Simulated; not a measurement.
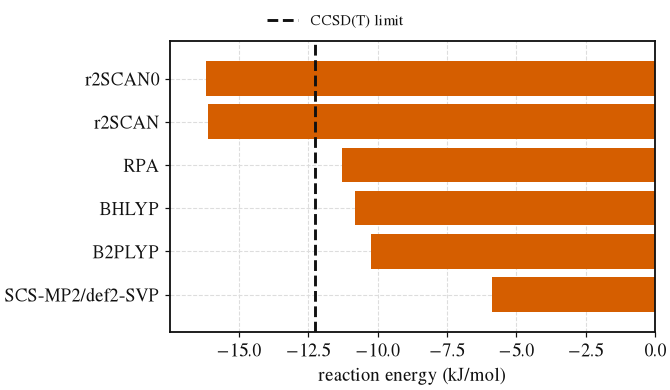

Electronic reaction energy of CH₅BZn (C[BH][ZnH]) + CH₆SSi (CS[SiH3]) → C₂H₉BSSi (CB[SiH2]SC) + ZnH₂ ([ZnH2]) (SMILES in brackets) at several levels (functionals in def2-TZVPP unless a basis is named), isolated molecules at PBE0-D4 triple-zeta geometries, minima by their frequencies, no zero-point or thermal terms. The line is frozen-core CCSD(T) at the basis limit (MP2 extrapolated from triple and quadruple zeta, plus CCSD(T) less MP2 in a smaller set). Choice of cores on heavy atoms: Zn/Cu 3s3p. RPA and B2PLYP hold a correlation term that converges slowly with the basis, so part of the distance to the limit is basis error. No dispersion term is added to B2PLYP. The distance of SCS-MP2/def2-SVP to the limit includes basis error.

Q: Which level comes closest to the line (CCSD(T) limit), and which misses most?

A: Closest RPA (−11.3 kJ/mol), against −12.3 kJ/mol; farthest SCS-MP2/def2-SVP (−5.9 kJ/mol).

Q: What range do the values span, the line included?

A: From −16.2 kJ/mol (r2SCAN0) to −5.9 kJ/mol (SCS-MP2/def2-SVP).

Note: no scalar relativity up to krypton; one conformer of each flexible molecule.
